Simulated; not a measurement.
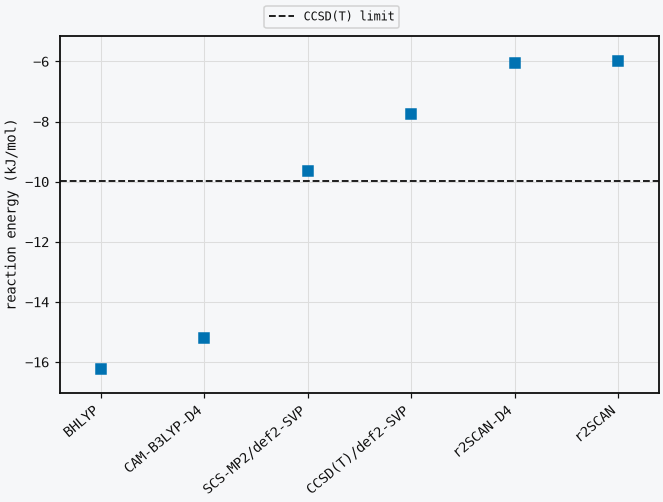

Electronic reaction energy of C₂H₆OSi (OC1C[SiH2]1) → C₂H₆OSi (C1OC[SiH2]1) (SMILES in brackets) at several levels (functionals in def2-TZVPP unless a basis is named), isolated molecules at PBE0-D4 triple-zeta geometries, minima by their frequencies, no zero-point or thermal terms. The line is frozen-core CCSD(T) at the basis limit (MP2 extrapolated from triple and quadruple zeta, plus CCSD(T) less MP2 in a smaller set). No dispersion term is added to BHLYP and r2SCAN. The distance of SCS-MP2/def2-SVP and CCSD(T)/def2-SVP to the limit includes basis error.

Question: What do zero-point energy and temperature add?

Answer: Zero-point change 2.0 kJ/mol; at 298.15 K and 1 bar the CCSD(T) limit plus thermal terms gives an enthalpy of reaction of −8.8 and a free energy of −9.2 kJ/mol (harmonic PBE0-D4 modes, ideal gas).

Question: What range do the values span, the line included?

Answer: From −16.2 kJ/mol (BHLYP) to −6.0 kJ/mol (r2SCAN).
